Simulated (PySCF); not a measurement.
# [SiH3]− (SMILES [SiH3-]): FCI/3-21G (functionals set, moving atoms (1, 2, 4))

We compute an energy scan of [SiH3]−. Input form: a Python script.

The results are computed with PySCF 2.14.0.

## Step 1: The structure to begin with

[SiH3]− has 4 atoms, charge -1, and is taken as a singlet. As SMILES, `[SiH3-]`. The shape is that of a PBE0-D4/def2-TZVPD optimisation.

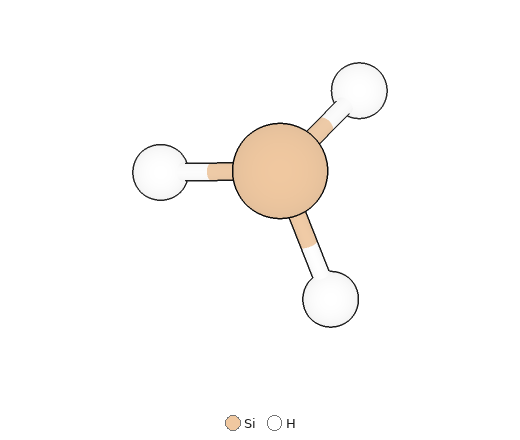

Viewed from a chosen angle; silicon light orange, hydrogen white.

## Step 2: An energy scan at FCI/3-21G (functionals set, moving atoms (1, 2, 4))

File stretch.py:

```python
import numpy as np
from pyscf import cc, dft, gto, mcscf, mp, scf

symbols = ["Si", "H", "H", "H"]
xyz = np.array([
    [0.539700, -0.050700, -0.300900],
    [0.426600, 0.622300, 1.085900],
    [-0.298500, -1.283700, 0.106800],
    [-0.667800, 0.712200, -0.891800],
])
i, j, moving = 2, 0, [0, 1, 3]
u = (xyz[j] - xyz[i]) / np.linalg.norm(xyz[j] - xyz[i])
r0 = np.linalg.norm(xyz[j] - xyz[i])
functionals = {"M06-L": "m06l", "TPSS": "tpss", "r2SCAN": "r2scan"}

def stable(mf, dm=None):
    for _ in range(4):
        mf.kernel(dm)
        if not mf.converged:
            mf = mf.newton().run(mf.mo_coeff, mf.mo_occ).undo_soscf()
        mo, _, ok, _ = mf.stability(return_status=True)
        if ok:
            break
        dm = mf.make_rdm1(mo, mf.mo_occ)
    return mf

def value(obj):
    return obj.e_tot if obj.converged else float("nan")

def exact(mf):
    ci = mcscf.CASCI(mf, 14, (4, 4))
    ci.fix_spin_(ss=0)
    ci.fcisolver.max_cycle = 200
    return ci.kernel()[0], 0.0

cols = ["RHF", "UHF", "MP2", "CCSD", "CCSD(T)", "UMP2", "UCCSD", "UCCSD(T)", "M06-L", "TPSS", "r2SCAN", "FCI"]
rows, s2, dw = [], [], []
dm_r = None
distances = [1.1593, 1.2365, 1.4684, 1.5457, 1.623, 1.7002, 3.0913, 3.8642]
for r in distances:
    x = xyz.copy()
    x[moving] += (r - r0) * u
    mol = gto.M(atom=list(zip(symbols, x)), basis="3-21g", charge=-1, spin=0, verbose=0)
    rhf = scf.RHF(mol).set(conv_tol=1e-10, max_cycle=200)
    rhf.kernel(dm_r)
    if not rhf.converged:
        rhf = rhf.newton().run(rhf.mo_coeff, rhf.mo_occ)
    dm_r = rhf.make_rdm1()
    uhf = stable(scf.UHF(mol).set(conv_tol=1e-9, max_cycle=200))
    e = [value(rhf), value(uhf)]
    for ref in (rhf, uhf):
        c = cc.CCSD(ref, frozen=5).set(max_cycle=120).run()
        e += [mp.MP2(ref, frozen=5).run().e_tot, value(c), c.e_tot + c.ccsd_t() if c.converged else float("nan")]
    for xc in functionals.values():
        e.append(value(stable(dft.UKS(mol, xc=xc).set(conv_tol=1e-8, max_cycle=80), uhf.make_rdm1())))
    e_ref, w = exact(rhf)
    rows.append(e + [e_ref])
    s2.append(uhf.spin_square()[0])
    dw.append(w)
    print(f"r = {r:.4f} A  " + "  ".join(f"{k} {v:.6f}" for k, v in zip(cols, rows[-1])) + f"  <S^2>(UHF) {s2[-1]:.3f}", flush=True)
rows = np.array(rows)
print("\nenergies relative to r = 1.5457 A, eV")
print("r/A    " + "".join(f"{k:>10s}" for k in cols))
for r, row in zip(distances, rows):
    print(f"{r:<7.3f}" + "".join(f"{v:10.3f}" for v in (row - rows[3]) * 27.211386))
print("\nnon-parallelity error against FCI, eV")
for k, d in zip(cols[:-1], (rows[:, :-1] - rows[:, -1:]).T * 27.211386):
    print(f"{k:>10s} {np.nanmax(d) - np.nanmin(d):10.3f}")
```

Run with:

```
python stretch.py
```

The program printed:

```text
r = 1.1593 A  RHF -289.007752  UHF -289.007752  MP2 -289.064394  CCSD -289.084191  CCSD(T) -289.084973  UMP2 -289.064394  UCCSD -289.084191  UCCSD(T) -289.084973  M06-L -289.638537  TPSS -289.671459  r2SCAN -289.590671  FCI -289.085254  <S^2>(UHF) 0.000
r = 1.2365 A  RHF -289.040671  UHF -289.040671  MP2 -289.097603  CCSD -289.117535  CCSD(T) -289.118325  UMP2 -289.097603  UCCSD -289.117535  UCCSD(T) -289.118325  M06-L -289.671540  TPSS -289.704150  r2SCAN -289.623637  FCI -289.118608  <S^2>(UHF) 0.000
r = 1.4684 A  RHF -289.081739  UHF -289.081739  MP2 -289.139669  CCSD -289.160338  CCSD(T) -289.161185  UMP2 -289.139669  UCCSD -289.160338  UCCSD(T) -289.161185  M06-L -289.713319  TPSS -289.745416  r2SCAN -289.665356  FCI -289.161484  <S^2>(UHF) 0.000
r = 1.5457 A  RHF -289.084166  UHF -289.084166  MP2 -289.142425  CCSD -289.163460  CCSD(T) -289.164337  UMP2 -289.142425  UCCSD -289.163460  UCCSD(T) -289.164336  M06-L -289.715948  TPSS -289.748136  r2SCAN -289.668075  FCI -289.164644  <S^2>(UHF) 0.000
r = 1.6230 A  RHF -289.083500  UHF -289.083500  MP2 -289.142088  CCSD -289.163554  CCSD(T) -289.164466  UMP2 -289.142088  UCCSD -289.163554  UCCSD(T) -289.164466  M06-L -289.715452  TPSS -289.747850  r2SCAN -289.667720  FCI -289.164782  <S^2>(UHF) 0.000
r = 1.7002 A  RHF -289.080678  UHF -289.080678  MP2 -289.139602  CCSD -289.161566  CCSD(T) -289.162518  UMP2 -289.139602  UCCSD -289.161565  UCCSD(T) -289.162517  M06-L -289.712812  TPSS -289.745481  r2SCAN -289.665227  FCI -289.162844  <S^2>(UHF) 0.000
r = 3.0913 A  RHF -288.972944  UHF -289.002590  MP2 -289.040678  CCSD -289.078739  CCSD(T) -289.082287  UMP2 -289.049738  UCCSD -289.078129  UCCSD(T) -289.080481  M06-L -289.621488  TPSS -289.657120  r2SCAN -289.576931  FCI -289.082098  <S^2>(UHF) 0.835
r = 3.8642 A  RHF -288.935094  UHF -288.996022  MP2 -289.007465  CCSD -289.057705  CCSD(T) -289.070869  UMP2 -289.041002  UCCSD -289.059626  UCCSD(T) -289.060787  M06-L -289.606037  TPSS -289.630682  r2SCAN -289.562597  FCI -289.063071  <S^2>(UHF) 0.976

energies relative to r = 1.5457 A, eV
r/A           RHF       UHF       MP2      CCSD   CCSD(T)      UMP2     UCCSD  UCCSD(T)     M06-L      TPSS    r2SCAN       FCI
1.159       2.079     2.079     2.123     2.157     2.160     2.123     2.157     2.160     2.106     2.086     2.106     2.160
1.236       1.184     1.184     1.220     1.250     1.252     1.220     1.250     1.252     1.208     1.197     1.209     1.253
1.468       0.066     0.066     0.075     0.085     0.086     0.075     0.085     0.086     0.072     0.074     0.074     0.086
1.546       0.000     0.000     0.000     0.000     0.000     0.000     0.000     0.000     0.000     0.000     0.000     0.000
1.623       0.018     0.018     0.009    -0.003    -0.004     0.009    -0.003    -0.004     0.013     0.008     0.010    -0.004
1.700       0.095     0.095     0.077     0.052     0.049     0.077     0.052     0.049     0.085     0.072     0.078     0.049
3.091       3.026     2.220     2.769     2.305     2.233     2.522     2.322     2.282     2.570     2.477     2.480     2.246
3.864       4.056     2.398     3.672     2.878     2.543     2.760     2.825     2.818     2.991     3.196     2.870     2.764

non-parallelity error against FCI, eV
       RHF      1.373
       UHF      0.411
       MP2      0.945
      CCSD      0.117
   CCSD(T)      0.221
      UMP2      0.313
     UCCSD      0.079
  UCCSD(T)      0.054
     M06-L      0.378
      TPSS      0.506
    r2SCAN      0.288
```

Run time: 7.8 min. Hardware: 1 thread of Arm Neoverse V1, shared host; peak memory 0.34 GiB.

Energies in eV from each method's first point:

| distance (Å) | RHF | UHF | MP2 | CCSD | CCSD(T) | UMP2 | UCCSD | UCCSD(T) | M06-L | TPSS | r2SCAN | FCI |
| --- | --- | --- | --- | --- | --- | --- | --- | --- | --- | --- | --- | --- |
| 1.159 | 0.00 | 0.00 | 0.00 | 0.00 | 0.00 | 0.00 | 0.00 | 0.00 | 0.00 | 0.00 | 0.00 | 0.00 |
| 1.236 | -0.90 | -0.90 | -0.90 | -0.91 | -0.91 | -0.90 | -0.91 | -0.91 | -0.90 | -0.89 | -0.90 | -0.91 |
| 1.468 | -2.01 | -2.01 | -2.05 | -2.07 | -2.07 | -2.05 | -2.07 | -2.07 | -2.03 | -2.01 | -2.03 | -2.07 |
| 1.546 | -2.08 | -2.08 | -2.12 | -2.16 | -2.16 | -2.12 | -2.16 | -2.16 | -2.11 | -2.09 | -2.11 | -2.16 |
| 1.623 | -2.06 | -2.06 | -2.11 | -2.16 | -2.16 | -2.11 | -2.16 | -2.16 | -2.09 | -2.08 | -2.10 | -2.16 |
| 1.700 | -1.98 | -1.98 | -2.05 | -2.11 | -2.11 | -2.05 | -2.11 | -2.11 | -2.02 | -2.01 | -2.03 | -2.11 |
| 3.091 | 0.95 | 0.14 | 0.65 | 0.15 | 0.07 | 0.40 | 0.16 | 0.12 | 0.46 | 0.39 | 0.37 | 0.09 |
| 3.864 | 1.98 | 0.32 | 1.55 | 0.72 | 0.38 | 0.64 | 0.67 | 0.66 | 0.88 | 1.11 | 0.76 | 0.60 |

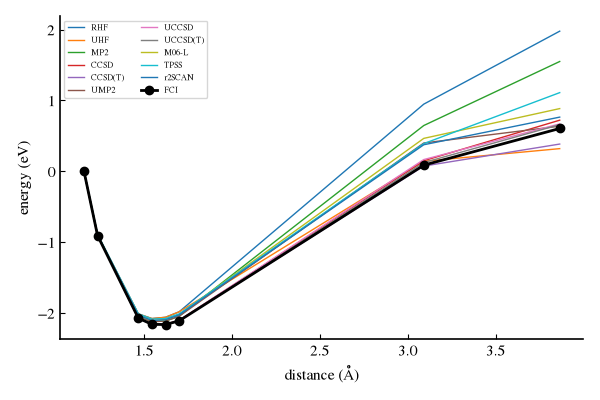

The curves of all methods.
